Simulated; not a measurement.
The system is InGa3As4 (ordered alloy, x = 0.75, cubic ordering, run in its primitive cell, cell built by hand), space group P-43m.

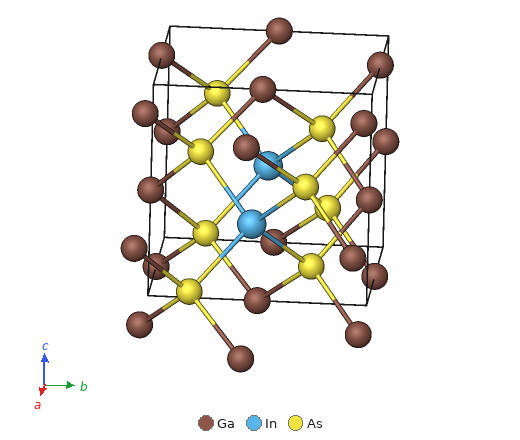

The structure (gallium brown, indium blue, arsenic yellow). 2×1×1 cells are drawn. Some periodic images of atoms are drawn too.

```cif
data_structure
_symmetry_space_group_name_H-M 'P 1'
_symmetry_Int_Tables_number 1
_cell_length_a 5.7783
_cell_length_b 5.7783
_cell_length_c 5.7783
_cell_angle_alpha 90.000
_cell_angle_beta 90.000
_cell_angle_gamma 90.000
_cell_volume 192.93
loop_
_atom_site_label
_atom_site_type_symbol
_atom_site_fract_x
_atom_site_fract_y
_atom_site_fract_z
_atom_site_occupancy
Ga1 Ga 0.00000 0.00000 0.50000 1
Ga2 Ga 0.00000 0.50000 0.00000 1
Ga3 Ga 0.50000 0.00000 0.00000 1
In4 In 0.50000 0.50000 0.50000 1
As5 As 0.24045 0.24045 0.75955 1
As6 As 0.24045 0.75955 0.24045 1
As7 As 0.75955 0.24045 0.24045 1
As8 As 0.75955 0.75955 0.75955 1
```

Level of theory: DFT r2SCAN, scalar-relativistic, plane waves, PAW; PAW set soft_1. Settings: cutoff 500 eV, 6×6×6 k-mesh, Gaussian occupations, smearing width 0.01 eV, band mesh 8×8×8, PAW set soft 1. The valence top is 3-fold degenerate, so holes have several branches whose masses depend on direction. Spin–orbit coupling, left out here, would split a branch off, which lowers the hole density of states and the p-type Seebeck coefficient. Semilocal functionals usually give gaps that are too small, and light masses that are too light along with them. Spin–orbit coupling is left out, which can shift and split bands of the heavier elements.

The structure was built from a prototype and need not be the compound's stable phase.

Q: Predict the electronic bands.

The 112 valence electrons fill 56 bands exactly, which allows a gap. On this path the gap is direct, 0.57 eV, with the valence top at Γ and the conduction bottom at Γ.

Electronic bands along the path, in eV, zero at the Fermi level of the run; v1 is the highest filled band, c1 the lowest empty one:

```
    point     v4     v3     v2     v1    c1    c2    c3    c4
        Γ  -2.86  -0.28  -0.28  -0.28  0.28  1.53  1.53  1.53
        X  -2.09  -2.09  -1.71  -1.71  2.02  2.06  3.05  3.37
        M  -1.81  -1.48  -1.29  -1.29  2.44  2.44  3.01  3.03
        Γ  -2.86  -0.28  -0.28  -0.28  0.28  1.53  1.53  1.53
        R  -1.50  -1.13  -1.13  -1.13  0.86  0.86  0.86  1.46
        X  -2.09  -2.09  -1.71  -1.71  2.02  2.06  3.05  3.37
jump to R  -1.50  -1.13  -1.13  -1.13  0.86  0.86  0.86  1.46
        M  -1.81  -1.48  -1.29  -1.29  2.44  2.44  3.01  3.03
```

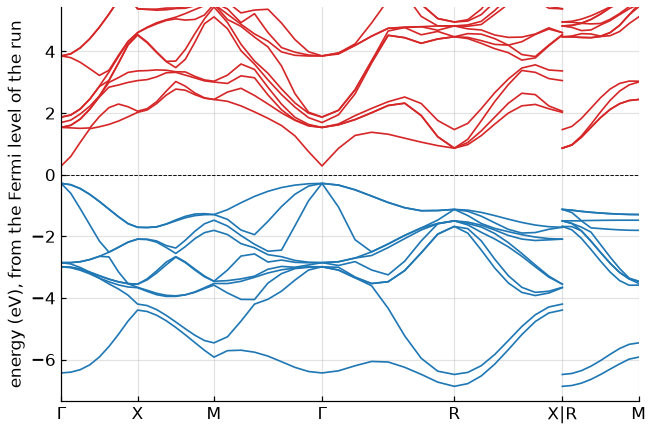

Electronic bands along the path; lines of filled and empty bands in two colours.

Wall times in the study that this comes from, which may hold more runs than are used here (InGa3As4, 8 atoms), all on 4 threads of Arm Neoverse V1, shared host:

| run | level | k-mesh | cutoff | dense mesh | runs | wall time |
| --- | --- | --- | --- | --- | --- | --- |
| SCF | r2SCAN | 4×4×4 | 500 eV | – | 1 | 7.8 s |
| cell relaxation | r2SCAN | 4×4×4 | 500 eV | – | 1 | 37 s |
| cell relaxation | r2SCAN | 6×6×6 | 500 eV | – | 2 | 33 to 48 s each |
| SCF, dense-mesh levels and bands, from a saved state | r2SCAN | 6×6×6 | 500 eV | 8×8×8 | 1 | 47 s |
| SCF and states at listed k-points, from a saved state | r2SCAN | 6×6×6 | 500 eV | – | 1 | 2 min |
| SCF | r2SCAN, spin-orbit | 6×6×6 | 500 eV | – | 1 | 2.6 min |
| SCF, dense-mesh levels and bands, from a saved state | r2SCAN, spin-orbit | 6×6×6 | 500 eV | 8×8×8 | 1 | 6.4 min |
| SCF and states at listed k-points, from a saved state | r2SCAN, spin-orbit | 6×6×6 | 500 eV | – | 1 | 15 min |
| SCF | PBEsol | 6×6×6 | 420 eV | – | 1 | 10 s |
| SCF, dense-mesh levels and bands, from a saved state | PBEsol | 6×6×6 | 420 eV | 10×10×10 | 1 | 36 s |
| SCF and states at listed k-points, from a saved state | PBEsol | 6×6×6 | 420 eV | – | 1 | 71 s |

Each time is that of one step. Some steps read the files of earlier runs, which need not all be listed here.

[Launcher and loader lines and one remark on files are left out of these logs.]

[Logs are printed without paths, hosts, clocks, repeated set-up lines and the standing remarks that a program may print on its own settings, such as how far it seeks lower states.]

[Hosts, paths, dates, database ids (printed as entryN), source tags and the programs' standing remarks are cut or masked in the printed files.]
